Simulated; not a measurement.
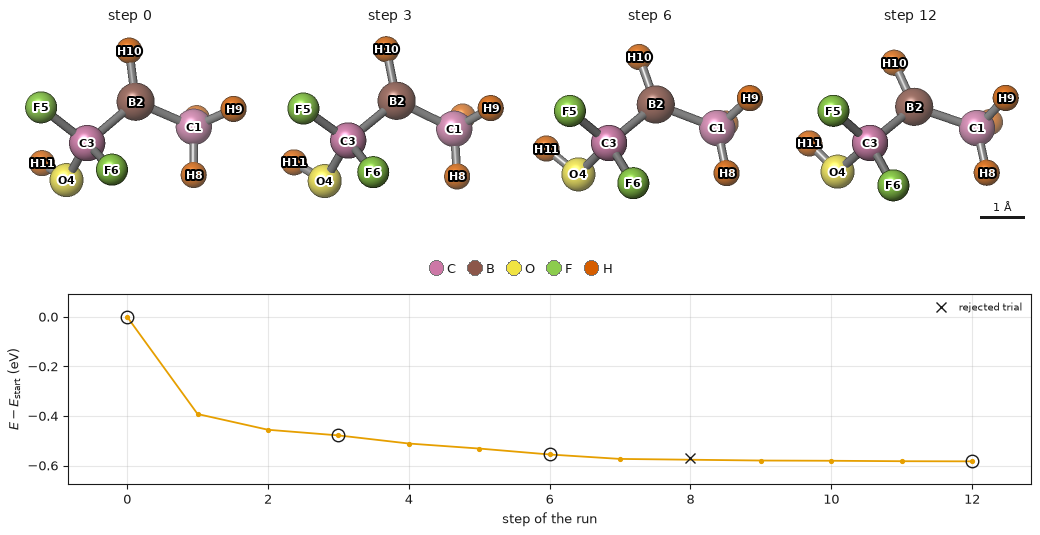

Frames of a relaxation of C2H5BF2O (coarse preliminary run), marked on the history of the run. A ball-and-stick model, seen at a tilt.

The start comes from a force field.

The calculation used an electronic-structure code, RKS PBE-D4/def2-SVP.

The input:
```yaml
crystal:
  periodic: [false, false, false]
  atoms:
    - {symbol: C, position_ang: [-0.109700, -0.485000, 1.511400]}
    - {symbol: B, position_ang: [0.656300, 0.059000, 0.231900]}
    - {symbol: C, position_ang: [-0.122100, 0.622100, -1.074700]}
    - {symbol: O, position_ang: [-0.862000, -0.349900, -1.599400]}
    - {symbol: F, position_ang: [0.846400, 1.005900, -2.023700]}
    - {symbol: F, position_ang: [-0.845600, 1.735500, -0.701500]}
    - {symbol: H, position_ang: [0.104800, -1.505000, 1.693900]}
    - {symbol: H, position_ang: [-1.209800, -0.315900, 1.315400]}
    - {symbol: H, position_ang: [0.132900, 0.180400, 2.427200]}
    - {symbol: H, position_ang: [1.843100, 0.019600, 0.277100]}
    - {symbol: H, position_ang: [-0.369000, -1.023500, -2.037000]}
basis:
  gaussian: {orbitals: def2-SVP}
hamiltonian: {xc: pbe, dispersion: d4}
relax: {f_tol: 0.03, max_steps: 200}
```

Command:
```bash
dft run in.yaml --threads 4 --pin off --events-out ev --progress --plain --max-ram 10444MiB
```

> Describe the path.

H10 moves most after the best rigid fit: 0.76 Å. By element the largest moves are H 0.76 Å, F 0.48 Å, O 0.30 Å, B 0.23 Å, C 0.15 Å. Some distances before and after: C3–O4 1.329 → 1.407 Å, C1–H7 1.058 → 1.109 Å, C1–H9 1.158 → 1.119 Å, O4–H11 0.942 → 0.978 Å. Bond angles that change, for instance: B2–C1–H8 106.2° → 114.9°, B2–C3–O4 109.3° → 100.9°, B2–C3–F6 108.3° → 116.5°. Among other motions, groups turn about B2–C3 by about 40°. The energy falls by 0.583 eV in 11 accepted moves (12 points after the start). The largest force component goes from 3.4 to 0.026 eV/Å. The line search rejected the trial step at point 8 of the run, counted from 0. The run took 17 s on 4 threads of Arm Neoverse V1, on a shared host. From step 0 to 3: H11 moves most (0.21 Å), energy −0.478 eV. From step 3 to 6: H atoms move most (0.39 Å), energy −0.077 eV. From step 6 to 12: H10 moves most (0.23 Å), energy −0.028 eV.

```tsv
step	E − E(0), eV	largest force component, eV/Å	note
0	0.0000	3.3989	
1	-0.3921	1.2611	
2	-0.4556	0.5467	
3	-0.4783	0.2496	
4	-0.5111	0.2409	
5	-0.5314	0.8720	
6	-0.5553	0.5687	
7	-0.5732	0.1655	
8	-0.5709	0.2643	rejected
9	-0.5797	0.0445	
10	-0.5807	0.1675	
11	-0.5825	0.0631	
12	-0.5830	0.0262
```
